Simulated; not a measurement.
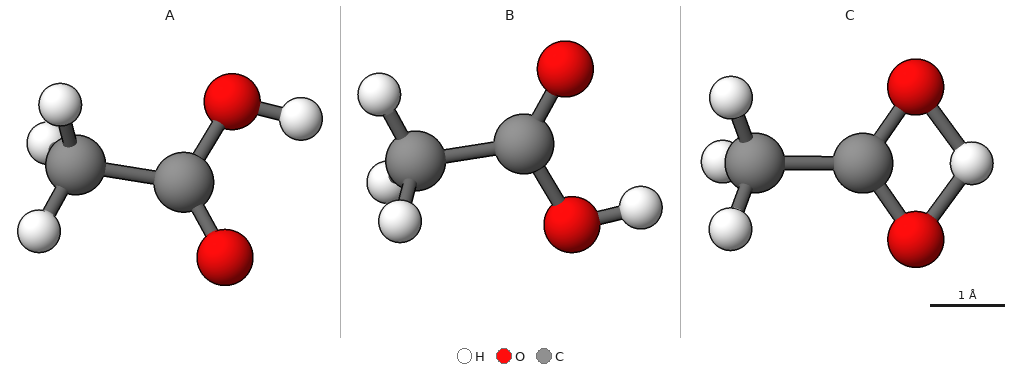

Three geometries of C$_{2}$H$_{4}$O$_{2}$: a saddle point and the two minima that it joins, in shuffled order. The picture is a ball-and-stick view, seen at a tilt. Sticks join atoms that are closer than about 1.2 times the sum of their covalent radii (a little more with hydrogen).

Stationary points at PBE0-D4/def2-TZVP, single-point energies with CCSD(T)/CBS, r2SCAN0-D4, CCSD(T), PBE0-D4, PBE-D4, BHLYP-D4 (def2-TZVPP where no basis is named). The energies are electronic, without zero-point or thermal terms, and both ends are the minima reached downhill from the saddle, with any fragments still in contact. CCSD(T)/CBS stands for a frozen-core estimate: MP2 correlation extrapolated from def2-TZVPP and def2-QZVPP, CCSD(T) minus MP2 from the smaller set.

**Identify the saddle point and describe the reaction.**

Frame C is the saddle point. From A over the saddle to B, a bond forms: H–O (2.27 → 1.29 → 0.97 Å). A bond breaks: H–O (0.97 → 1.29 → 2.27 Å). The saddle has one imaginary mode, 1891i cm⁻¹. With CCSD(T)/CBS the barrier is 1.52 eV from A and 1.52 eV from B, and B lies 0.00 eV above A.

```
      level  barrier from A (eV)  barrier from B (eV)  B less A (eV)
CCSD(T)/CBS                 1.52                 1.52           0.00
 r2SCAN0-D4                 1.53                 1.53           0.00
    CCSD(T)                 1.52                 1.52           0.00
    PBE0-D4                 1.45                 1.45           0.00
     PBE-D4                 1.27                 1.27           0.00
   BHLYP-D4                 1.72                 1.72           0.00
```

Against CCSD(T)/CBS, CCSD(T) comes closest on the barrier from A (0.00 eV) and PBE-D4 misses most (−0.25 eV).

Wall times with 8 atoms in the input, where recorded: PBE-D4/def2-TZVPP (3 runs), 1.6 s each; BHLYP-D4/def2-TZVPP (3 runs), 1.9 s each; PBE0-D4/def2-TZVPP (3 runs), 2.2 s each; r2SCAN0-D4/def2-TZVPP (3 runs), 3.5 to 3.6 s each; CCSD(T)/def2-TZVPP (3 runs), 46 to 48 s each; PBE0-D4/def2-TZVP vibrational analysis (3 runs), 75 to 77 s each. They ran on 2 threads (processor not recorded). The times give a sense of scale, and aren't a controlled comparison. The program was a development build.
